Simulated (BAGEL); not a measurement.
# CH4FOSi (SMILES [CH2][SiH](O)F) at ROHF/def2-SVP (density fitting with qzvpp-jkfit)

What is the energy change on altering one bond length of CH4FOSi at ROHF/def2-SVP (density fitting with qzvpp-jkfit)? 

Program for the calculation: BAGEL 1.2.2.

2 further runs of the same task are left out: 2 set aside as unsound or not needed. Runs told in other sessions of the task aren't counted.

## 1. The structure to begin with

CH4FOSi has 8 atoms, charge 0, and is taken as a doublet. As SMILES, `[CH2][SiH](O)F`. The coordinates come from a PBE0-D4/def2-TZVP relaxation. This is one conformer, not always the lowest.

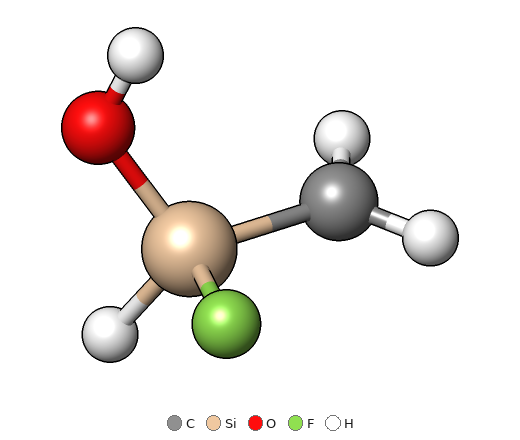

The structure, seen from a chosen angle (carbon grey, silicon light orange, oxygen red, fluorine green, hydrogen white).

## 2. The energy at ROHF/def2-SVP (density fitting with qzvpp-jkfit)

Input file job.json:

```json
{ "bagel": [

{
  "title": "molecule",
  "basis": "svp",
  "df_basis": "qzvpp-jkfit",
  "angstrom": true,
  "geometry": [
    { "atom": "C", "xyz": [   -1.137900,    0.500400,    0.212700 ] },
    { "atom": "Si", "xyz": [    0.368300,   -0.275300,   -0.483200 ] },
    { "atom": "O", "xyz": [    1.355200,   -0.875000,    0.671700 ] },
    { "atom": "F", "xyz": [    1.114500,    0.855100,   -1.332300 ] },
    { "atom": "H", "xyz": [   -1.496300,    1.474500,   -0.105100 ] },
    { "atom": "H", "xyz": [   -1.767700,   -0.003400,    0.939800 ] },
    { "atom": "H", "xyz": [    0.102300,   -1.410300,   -1.389200 ] },
    { "atom": "H", "xyz": [    1.553900,   -0.323300,    1.429800 ] }
  ]
},
{
  "title": "rohf",
  "nopen": 1
},
{
  "title": "print",
  "file": "orbitals.molden",
  "orbitals": true
}

]}
```

On the command line:

```sh
$ BAGEL_NUM_THREADS=1 BAGEL job.json > job.out
```

What it wrote:

```text
* using 1 threads per process

  ===============================================================
  ===============================================================

  *** Geometry ***

  { "atom" : "C", "xyz" : [     -2.150319,      0.945619,      0.401945 ] },
  { "atom" : "Si", "xyz" : [      0.695986,     -0.520242,     -0.913116 ] },
  { "atom" : "O", "xyz" : [      2.560957,     -1.653510,      1.269329 ] },
  { "atom" : "F", "xyz" : [      2.106100,      1.615905,     -2.517682 ] },
  { "atom" : "H", "xyz" : [     -2.827597,      2.786401,     -0.198610 ] },
  { "atom" : "H", "xyz" : [     -3.340469,     -0.006425,      1.775965 ] },
  { "atom" : "H", "xyz" : [      0.193319,     -2.665081,     -2.625208 ] },
  { "atom" : "H", "xyz" : [      2.936445,     -0.610948,      2.701930 ] },

  Number of auxiliary basis functions:      429

  Since a DF basis is specified, we compute 2- and 3-index integrals:
    o Being stored without compression. Storage requirement is 0.022 GB

  Number of basis functions:       80
  Number of electrons      :       41

    * METHOD: MOLECULE                             0.17

  *** Open-shell HF ***

  === Nuclear Repulsion ===
   173.8207859675

      * DIIS with orbital gradients will be used.

  === ROHF iteration (svp) ===
      0       -503.00078089          0.04335285           0.11
      1       -503.16367412          0.02656958           0.11
      2       -503.21287523          0.01612190           0.11
      3       -503.24164276          0.00089804           0.11
      4       -503.24183829          0.00032167           0.11
      5       -503.24187703          0.00014963           0.10
      6       -503.24189096          0.00008850           0.11
      7       -503.24189632          0.00004596           0.11
      8       -503.24189795          0.00001142           0.11
      9       -503.24189825          0.00000578           0.11
     10       -503.24189826          0.00000215           0.11
     11       -503.24189826          0.00000060           0.11
     12       -503.24189826          0.00000032           0.10
     13       -503.24189826          0.00000012           0.10
     14       -503.24189826          0.00000005           0.11
     15       -503.24189826          0.00000003           0.11
     16       -503.24189826          0.00000001           0.11
     17       -503.24189826          0.00000000           0.11
    * SCF iteration converged.

    * S^2 (ROHF) is 0.7500

    * Permanent dipole moment:
           (    0.579923,    -0.239494,    -0.746158) a.u.

    * METHOD: ROHF                                 2.09

    * METHOD: PRINT                                0.01

  ===============================================================
```

Run time: 2.4 s. Hardware: 1 thread of Arm Neoverse V2, shared host; peak memory 0.1 GiB.

## 3. The distorted shape

Input file calc.json:

```json
{ "bagel": [

{
  "title": "molecule",
  "basis": "svp",
  "df_basis": "qzvpp-jkfit",
  "angstrom": true,
  "geometry": [
    { "atom": "C", "xyz": [   -1.363831,    0.616756,    0.317086 ] },
    { "atom": "Si", "xyz": [    0.368300,   -0.275300,   -0.483200 ] },
    { "atom": "O", "xyz": [    1.355200,   -0.875000,    0.671700 ] },
    { "atom": "F", "xyz": [    1.114500,    0.855100,   -1.332300 ] },
    { "atom": "H", "xyz": [   -1.722231,    1.590856,   -0.000714 ] },
    { "atom": "H", "xyz": [   -1.993631,    0.112956,    1.044186 ] },
    { "atom": "H", "xyz": [    0.102300,   -1.410300,   -1.389200 ] },
    { "atom": "H", "xyz": [    1.553900,   -0.323300,    1.429800 ] }
  ]
},
{ "title": "rohf", "nopen": 1 },
{ "title": "print", "file": "orbitals.molden", "orbitals": true }

]}
```

On the command line:

```sh
$ BAGEL_NUM_THREADS=1 BAGEL calc.json > calc.out
```

What it wrote:

```text
* using 1 threads per process

  ===============================================================
  ===============================================================

  *** Geometry ***

  { "atom" : "C", "xyz" : [     -2.577267,      1.165500,      0.599206 ] },
  { "atom" : "Si", "xyz" : [      0.695986,     -0.520242,     -0.913116 ] },
  { "atom" : "O", "xyz" : [      2.560957,     -1.653510,      1.269329 ] },
  { "atom" : "F", "xyz" : [      2.106100,      1.615905,     -2.517682 ] },
  { "atom" : "H", "xyz" : [     -3.254545,      3.006282,     -0.001349 ] },
  { "atom" : "H", "xyz" : [     -3.767417,      0.213456,      1.973226 ] },
  { "atom" : "H", "xyz" : [      0.193319,     -2.665081,     -2.625208 ] },
  { "atom" : "H", "xyz" : [      2.936445,     -0.610948,      2.701930 ] },

  Number of auxiliary basis functions:      429

  Since a DF basis is specified, we compute 2- and 3-index integrals:
    o Being stored without compression. Storage requirement is 0.022 GB

  Number of basis functions:       80
  Number of electrons      :       41

    * METHOD: MOLECULE                             0.16

  *** Open-shell HF ***

  === Nuclear Repulsion ===
   168.1050561933

      * DIIS with orbital gradients will be used.

  === ROHF iteration (svp) ===
      0       -502.97922791          0.04389575           0.11
      1       -503.14127292          0.02696870           0.11
      2       -503.19147898          0.01647335           0.11
      3       -503.22136664          0.00084641           0.12
      4       -503.22152836          0.00030957           0.11
      5       -503.22155409          0.00010962           0.11
      6       -503.22156138          0.00006676           0.12
      7       -503.22156416          0.00003935           0.11
      8       -503.22156547          0.00001315           0.11
      9       -503.22156580          0.00000621           0.11
     10       -503.22156589          0.00000261           0.11
     11       -503.22156591          0.00000086           0.11
     12       -503.22156593          0.00000047           0.11
     13       -503.22156593          0.00000018           0.11
     14       -503.22156593          0.00000009           0.11
     15       -503.22156593          0.00000005           0.11
     16       -503.22156593          0.00000002           0.11
     17       -503.22156593          0.00000001           0.10
    * SCF iteration converged.

    * S^2 (ROHF) is 0.7500

    * Permanent dipole moment:
           (    0.357772,    -0.112056,    -0.647121) a.u.

    * METHOD: ROHF                                 2.14

    * METHOD: PRINT                                0.01

  ===============================================================
```

It took 2.5 s on 1 thread of Arm Neoverse V2, shared host; peak memory 0.1 GiB.

## 4. Summary of results

Level: ROHF/def2-SVP (density fitting with qzvpp-jkfit).

| quantity | value |
| --- | --- |
| first shape: total energy | -503.24190 Eh |
| first shape: dipole moment | 2.48 D |
| first shape: ⟨S²⟩ | 0.750 |
| distorted shape: total energy | -503.22157 Eh |
| distorted shape: dipole moment | 1.90 D |
| distorted shape: ⟨S²⟩ | 0.750 |
| energy change with the C1–Si2 bond stretched from 1.832 to 2.106 Å | 0.553 eV |

In words: With the C1–Si2 bond stretched from 1.832 to 2.106 Å the energy rises by 0.55 eV (12.8 kcal/mol). The first shape isn't relaxed at this level, so the change isn't measured from a minimum.
